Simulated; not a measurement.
## TiSi: single-point calculation

- system: TiSi (F-43m, 2 atoms in the cell)
- method: DFT, PBEsol, dispersion d3bj, all-electron LAPW

The run did not end well.

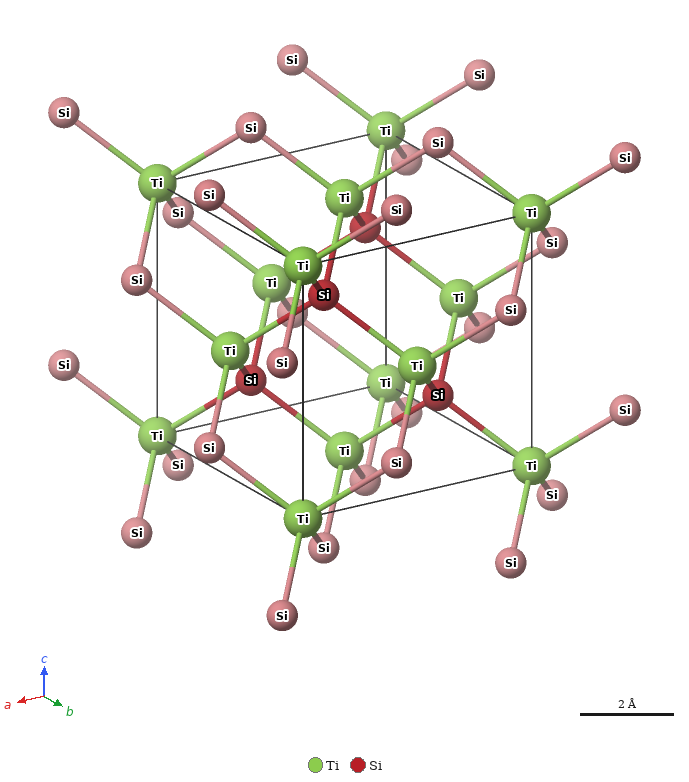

*The structure as given in the input (ball-and-stick view of the cell 4 times as large as that of the calculation, set on its symmetry axes, seen at an oblique angle; neighbours outside the cell are drawn fainter).*

## The input
```yaml
crystal:
  lattice:
    - [0.0, 2.9193455293, 2.9193455293]
    - [2.9193455293, 0.0, 2.9193455293]
    - [2.9193455293, 2.9193455293, 0.0]
  atoms:
    - { symbol: Ti, position: [0.0, 0.0, 0.0] }
    - { symbol: Si, position: [0.25, 0.25, 0.25] }
  symmetry: { detect: false }
kpoints:
  mp_grid: { grid: [12, 12, 12] }
scf:
  occupations: { method: fermi_dirac, width: 0.05 }
hamiltonian:
  xc: pbesol
  pseudopotentials: { kind: all_electron, lapw: { basis_error: 0.001 } }
  dispersion: d3bj
output:
  forces: true
  stress: true
  eigenvalues: true
```

Machine: 1 thread of Arm Neoverse V1, 24 GiB of memory available, shared host.

Launch command:
```bash
dft run input.yaml --threads 1 --pin off --max-ram 2048MiB --backend cpu --events-out ev --progress --plain --runs-dir out
```

## What the program printed
```
LAPW: plane waves up to 7.829 Å⁻¹, error target 1.0e-3 eV per atom; small_component_spin mean_spin; Si in spheres of 1.153 Å, 12 of its electrons in bands, Dirac shells []; Ti in spheres of 1.376 Å, 12 of its electrons in bands, Dirac shells [] (how accurate: hamiltonian.pseudopotentials.lapw.basis_error, Limitations)
Engine: dft, aarch64-unknown-linux-gnu
Pseudopotentials: kind: all_electron
Pseudopotential: Ti, LAPW, valence charge 12, lapw/all_electron/scalar/gaussian/Ti, Koelling and Harmon's equation, gaussian nucleus
Pseudopotential: Si, LAPW, valence charge 12, lapw/all_electron/scalar/gaussian/Si, Koelling and Harmon's equation, gaussian nucleus
Functional definition: PBEsol
  exchange = pbesol_x
  correlation = pbesol_c
Crystal: 2 atoms, lattice volume = 49.761 Å³
Basis set: ecut = 233.54549281793493 eV, 411 PW (Γ), exchange–correlation at level 2
Bands: 16, of which v1, the nominal top of the filled ones, is band 12 counted from 1 (11 counted from 0)
Symmetry: 1 space group operations
k-points: 868 of 1728 (time reversal used)
Non-local potential: Ti, projectors of the file, none
Non-local potential: Si, projectors of the file, none
Initial density: superposition of atomic densities (chi_scale 0.1, normalization cell, long waves kept (reshape's long-wave potential 0.00 eV rms))
Initial wavefunctions: plane waves of lowest kinetic energy (no species holds an atomic orbital)
Functional: x = pbesol(κ = 0.804, μ = 0.12345679012345678), c = pbesol(β = 0.046)
iter 1 solved again at ethr=6.69e-3 eV; its pass at ethr=1.00e-1 eV (dr2=1.61e0 eV) is discarded
SCF iter   1: F=—  HF=-31085.233364 eV  |F-HF|=—  |Δ(HF+E_count)|=         —  Δρ=4.25e-2  dr2=1.61e0  ethr=6.69e-3  ⟨swp⟩=2.0  Hψ=98645  notcnv=0
preconditioner: auto → none  [insulator: Δε(μ)=0.633 eV  Ē_g=4.728 eV  σ=0.050 eV  W_gap=1.00  n_scr=14 (ndim 8)  ℏωp=14.9 eV  f_vac=0.000  D(μ)=0.00/eV (n_scr^D=0)  ε∞_Penn≈10.9]
SCF iter   2: F=—  HF=-31086.003235 eV  |F-HF|=—  |Δ(HF+E_count)|=   7.70e-1  Δρ=5.98e-2  dr2=3.49e0  ethr=6.69e-3  ⟨swp⟩=3.0  Hψ=48520  notcnv=0  recentre
SCF iter   3: F=—  HF=-31084.872418 eV  |F-HF|=—  |Δ(HF+E_count)|=    1.13e0  Δρ=2.18e-2  dr2=3.75e-1  ethr=6.69e-3  ⟨swp⟩=3.0  Hψ=45706  notcnv=0
iter 4 solved again at ethr=2.80e-5 eV; its pass at ethr=1.56e-3 eV (dr2=6.72e-3 eV) is discarded
SCF iter   4: F=—  HF=-31084.773420 eV  |F-HF|=—  |Δ(HF+E_count)|=   9.90e-2  Δρ=3.92e-3  dr2=6.77e-3  ethr=2.80e-5  ⟨swp⟩=2.0  Hψ=70682  notcnv=0
SCF iter   5: F=—  HF=-31084.772448 eV  |F-HF|=—  |Δ(HF+E_count)|=         —  Δρ=5.57e-4  dr2=1.01e-4  ethr=2.80e-5  ⟨swp⟩=2.0  Hψ=39363  notcnv=0
```

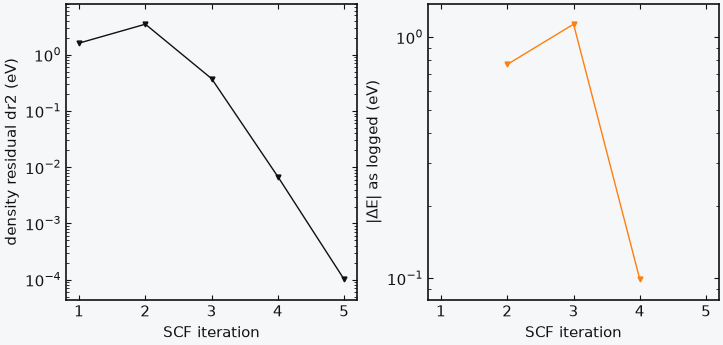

*Convergence of the self-consistent field: density residual dr2 and size of the energy change against the SCF iteration.*

The run ended after 5 iterations.

```
the basis was enlarged: its passes take 381.7 KiB over the memory plan, 1 of 1 planned eigensolver slots
Error: SIGTERM received: cancelled by the caller after 5 completed SCF iterations
```

## Outcome

| quantity | value |
| --- | --- |
| outcome | stopped at the time limit |
| space group (tolerance 0.01 Å) | F-43m (216) |
| wall time | 2 min |
| peak memory | 1.4 GiB |

## What went wrong

Settings chosen away from the usual ones: crystal.symmetry = {"detect": false}, hamiltonian.dispersion = "d3bj", hamiltonian.xc = "pbesol". The run was cut off by its time limit, so the output is incomplete. The program warns: cancelled by the caller after 5 completed SCF iterations.
